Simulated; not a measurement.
Run report: RbLuSe2, single-point calculation

- system: RbLuSe2 (R-3m, 4 atoms in the cell)
- method: DFT, r2SCAN, plane waves, PAW, no spin polarisation

The structure was built on a prototype by a generator; it need not be a known phase.

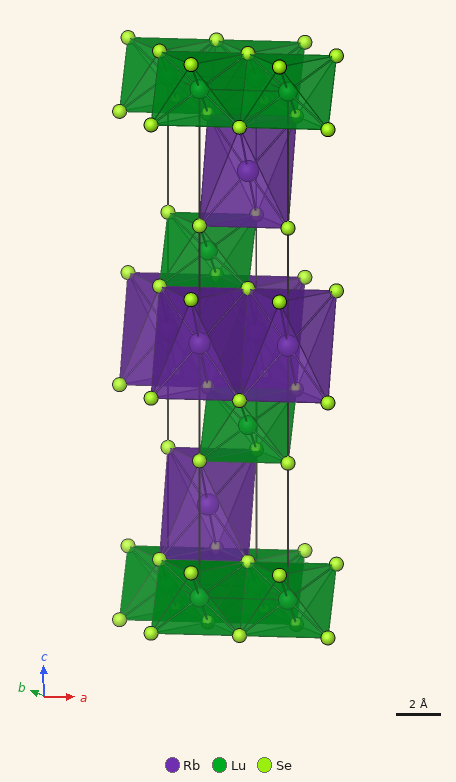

Figure 1. The input geometry (polyhedral view of the cell 3 times as large as that of the calculation, set on its symmetry axes, seen slightly off an axis; polyhedra are completed across the faces of the cell).

**Input file**
```yaml
crystal:
  lattice:
    - [2.061417524408, 1.190159962612, 7.896416764003]
    - [-2.061417524408, 1.190159962612, 7.896416764003]
    - [0.0, -2.380319925275, 7.896416763995]
  atoms:
    - { symbol: Rb, position: [0.5, 0.5, 0.5] }
    - { symbol: Lu, position: [0.0, 0.0, 0.0] }
    - { symbol: Se, position: [0.2688254366, 0.2688254366, 0.2688254366] }
    - { symbol: Se, position: [0.7311745634, 0.7311745634, 0.7311745634] }
basis:
  ecutwfc: 500
  ecutrho_ratio: 4
kpoints:
  mp_grid: { grid: [10, 10, 10], shift: [0.5, 0.5, 0.5] }
hamiltonian:
  xc: r2scan
scf:
  occupations: { method: methfessel_paxton, width: 0.15 }
output:
  forces: true
  stress: true
```

Launch command:
```bash
dft run input.yaml --threads 4 --pin off --max-ram 9216MiB --backend cpu --events-out ev --progress --plain --runs-dir out
```

**Log**
```
basis.fft_grid_basis auto: the FFT boxes are laid along the combinations [[1, 0, -1], [0, 1, -1], [0, 0, 1]] of the cell's own vectors, 4.123, 4.123 and 8.247 Å long. The dense box has 32×32×64 points. Along the cell's own vectors, as sized, it would have 64×64×64, 4.00 times as many. Of the 12 symmetry operations that the crystal satisfies within crystal.symmetry.tolerance (time reversal apart; of a slab, those that keep its plane) the dense box along the cell's own vectors carries 12, and the one as laid loses 8 of those. basis.fft_grid_basis: typed keeps the cell's own vectors: state it where this run's energies or levels are differenced outside the engine with another run's, or held beside a run that keeps those vectors.
Engine: dft, aarch64-unknown-linux-gnu
Pseudopotentials: kind: paw
Pseudopotential: Rb, paw, valence charge 9, recommended cutoff 500 eV (meta_gga), Rb.paw
Pseudopotential: Lu, paw, valence charge 25, recommended cutoff 500 eV (meta_gga), Lu.paw
Pseudopotential: Se, paw, valence charge 16, recommended cutoff 500 eV (meta_gga), Se.paw
Functional definition: r2SCAN
  parameter k0 = 0.174
  parameter k1 = 0.065
  parameter a1 = 4.9479
  exchange = r2scan_x(k0 = k0, k1 = k1, a1 = a1)
  correlation = r2scan_c
Crystal: 4 atoms, lattice volume = 116.239 Å³
Basis set: ecut = 500 eV, 2969 PW (Γ), FFT grids on a1−a3, a2−a3, a3, exchange–correlation on 128×128×256 points (64 copies of the dense FFT grid, shifted against one another)
Bands: 38, of which v1, the nominal top of the filled ones, is band 33 counted from 1 (32 counted from 0)
Symmetry: 12 space group operations
Space group: R-3m (ITA 166), of the structure as read, at distance tolerance 4.9e-5 Å
k-points: 110 of 1000
Non-local potential: Rb, projectors of the file, l = 0: 3, l = 1: 2, l = 2: 2
Non-local potential: Lu, projectors of the file, l = 0: 3, l = 1: 2, l = 2: 2, l = 3: 3
Non-local potential: Se, projectors of the file, l = 0: 2, l = 1: 2, l = 2: 3, l = 3: 1
PAW form: soft (Blöchl's): semilocal exchange-correlation on the pseudo side does not see the compensation charge
PAW frozen core: Rb, regenerated for the run's functional (the file was generated under x = pbe(κ = 0.804, μ = 0.2195149727645171), c = pbe(β = 0.06672455060314922))
PAW frozen core: Lu, regenerated for the run's functional (the file was generated under x = pbe(κ = 0.804, μ = 0.2195149727645171), c = pbe(β = 0.06672455060314922))
PAW frozen core: Se, regenerated for the run's functional (the file was generated under x = pbe(κ = 0.804, μ = 0.2195149727645171), c = pbe(β = 0.06672455060314922))
PAW one-centre angular grid: Rb, 302 points (default); XC on 160 Gauss nodes
PAW one-centre angular grid: Lu, 974 points (default); XC on 160 Gauss nodes
PAW one-centre angular grid: Se, 590 points (default); XC on 160 Gauss nodes
Initial density: superposition of atomic densities (neutral atoms: chi_scale 0, normalization atom), corrected by the library's trained network
Initial wavefunctions: pseudopotential atomic-orbital guess
Functional: x = r2scan, c = r2scan; τ floored in thin density (d = 2e-4 eV/Å³)
SCF iter   1: F=—  HF=-28985.800457 eV  |F-HF|=—  |Δ(HF+E_count)|=         —  Δρ=5.60e-3  dr2=3.12e-2  dr2_τ=2.41e-2  ethr=1.77e-3  ⟨swp⟩=7.3  Hψ=17644  notcnv=0
preconditioner: auto → Resta (q_TF=auto, 2.483 Å⁻¹)  ε∞=5.1  [insulator: Δε(μ)=2.395 eV  Ē_g=10.233 eV  σ=0.150 eV  W_gap=1.00  n_scr=30 (ndim 8)  ℏωp=20.7 eV  f_vac=0.096  D(μ)=-0.00/eV (n_scr^D=0)  ε∞_Penn≈5.1]
SCF iter   2: F=—  HF=-28985.813024 eV  |F-HF|=—  |Δ(HF+E_count)|=   1.26e-2  S|Δr|=    0.00e0  Δρ=3.52e-3  dr2=1.30e-2  dr2_τ=2.41e-3  ethr=4.72e-5  ⟨swp⟩=3.0  Hψ=12830  notcnv=0  defer=110
SCF iter   3: F=—  HF=-28985.808467 eV  |F-HF|=—  |Δ(HF+E_count)|=   4.56e-3  S|Δr|=    0.00e0  Δρ=1.98e-3  dr2=4.01e-3  dr2_τ=2.24e-4  ethr=1.97e-5  ⟨swp⟩=3.0  Hψ=8142  notcnv=0  defer=110
SCF iter   4: F=—  HF=-28985.808411 eV  |F-HF|=—  |Δ(HF+E_count)|=   5.61e-5  S|Δr|=    0.00e0  Δρ=6.17e-4  dr2=4.27e-4  dr2_τ=2.65e-5  ethr=6.08e-6  ⟨swp⟩=2.0  Hψ=8689  notcnv=0  defer=110
SCF iter   5: F=—  HF=-28985.808412 eV  |F-HF|=—  |Δ(HF+E_count)|=   1.48e-6  S|Δr|=    0.00e0  Δρ=1.90e-4  dr2=2.70e-5  dr2_τ=1.52e-6  ethr=6.47e-7  ⟨swp⟩=2.9  Hψ=7695  notcnv=0  defer=110
SCF iter   6: F=—  HF=-28985.808561 eV  |F-HF|=—  |Δ(HF+E_count)|=   1.49e-4  S|Δr|=    0.00e0  Δρ=5.90e-5  dr2=5.15e-6  dr2_τ=1.53e-7  ethr=4.09e-8  ⟨swp⟩=2.0  Hψ=7700  notcnv=0  defer=110
SCF iter   7: F=—  HF=-28985.808562 eV  |F-HF|=—  |Δ(HF+E_count)|=   1.19e-6  S|Δr|=    0.00e0  Δρ=1.17e-5  dr2=2.08e-7  dr2_τ=9.51e-9  ethr=7.80e-9  ⟨swp⟩=2.0  Hψ=7700  notcnv=0  defer=110
SCF iter   8: F=-28985.808562 eV  HF=-28985.808563 eV  |F-HF|=2.61e-8  |Δ(HF+E_count)|=   1.33e-7  S|Δr|=    0.00e0  Δρ=3.10e-6  dr2=2.22e-8  dr2_τ=8.63e-10  ethr=1.52e-10  ⟨swp⟩=6.0  Hψ=19957  notcnv=0
SCF 1 converged in 8 iterations: F = -28985.808562 eV  dr2 = 2.22e-8
  greatest PAW one-centre occupation: 1.000 electrons in one spin orbital (limit 2), on the Se atom at site 3 (counted from 0), in its partial waves of l = 2
SCF converged after 8 iterations
Stability not checked: this state was not tested for a lower state beside it, because cold or Methfessel-Paxton smearing, or corrected tetrahedra, fill the levels in a way that the test cannot read (fill_not_monotonic; see scf.lower_state_search)
Free energy (F): -28985.808562 eV
Harris-Foulkes:  -28985.808563 eV  (|F-HF|=2.61e-8)
Internal energy: -28985.808562 eV  (E = F + TS)
E sigma→0 (E₀):  -28985.808562 eV
Fermi energy:    8.875560 eV
Step filling:    the computed levels leave a gap of 2.3322 eV = 15.5 smearing widths at the electron count; against every level under it full and every level over it empty, smearing changes F+E_penalty+E_count by +2.49e-27 meV and its σ→0 estimate by -7.35e-26 meV
--- Per-component energies (eV) ---
  E_band       = -949.940738
  E_kinetic    = 852.563227
  E_local      = -15266.788430  (includes V_loc(G=0)·N_el)
  E_nonlocal   = -450.359847
  E_hartree    = 6898.092239
  E_xc         = -539.261004
  E_vxc        = -658.588936  (∫ρ·V_xc dr)
  E_paw        = -13866.622667  (= ΣΔE_a)
  E_vpaw       = 742.807179  (= ΣTr[D̂ρ^β])
  E_aug_tail   = -0.000406  (compensation charges beyond the density's cutoff)
  E_vtau       = 34.242686  (kinetic-family band-sum trace: ∫τ·v_τ [+ j·A + Jᵃ·Aᵃ] dr)
  E_ewald      = -6610.432729
  E_core_change = -2.998945  (= ΣΔE_core)
  E_smearing   = 0.000000  (= −TS)
  E_closure    = 0.000000  (closes the sum)
  Σ components = -28985.808562   (vs F -28985.808562, Δ=0.00e0)
--- Forces (eV/Å), atoms counted from 1 ---
  atom   1  Rb     0.00000000     0.00000000    -0.00000000
  atom   2  Lu    -0.00000000     0.00000000    -0.00000000
  atom   3  Se    -0.00000000     0.00000000    -0.00934731
  atom   4  Se    -0.00000000    -0.00000000     0.00934731
  max |Σ_I F_I| component: 1.73e-18 eV/Å
--- Stress (GPa, compression-positive) ---
        0.552955       0.000000       0.000000
        0.000000       0.552955      -0.000000
        0.000000      -0.000000       0.582690
  P = ⅓ Tr σ = 0.5629 GPa (5.629 kbar)
```

**Results in brief**

| quantity | value |
| --- | --- |
| outcome | converged |
| space group (tolerance 0.01 Å) | R-3m (166) |
| electrons treated | 66 |
| free energy | −28985.8086 eV |
| Fermi energy | 8.876 eV |
| pressure | 0.56 GPa |
| largest force (length of the vector) | 0.009 eV/Å |
| hardware | 4 threads of Arm Neoverse V1, 24 GiB of memory available, shared host |
| wall time | 16 s (CPU time 62 s) |
| peak memory | 0.98 GiB |

**Remarks**

Settings chosen away from the usual ones: kpoints.mp_grid.shift = [0.5, 0.5, 0.5], scf.occupations.method = "methfessel_paxton", scf.occupations.width = 0.15.
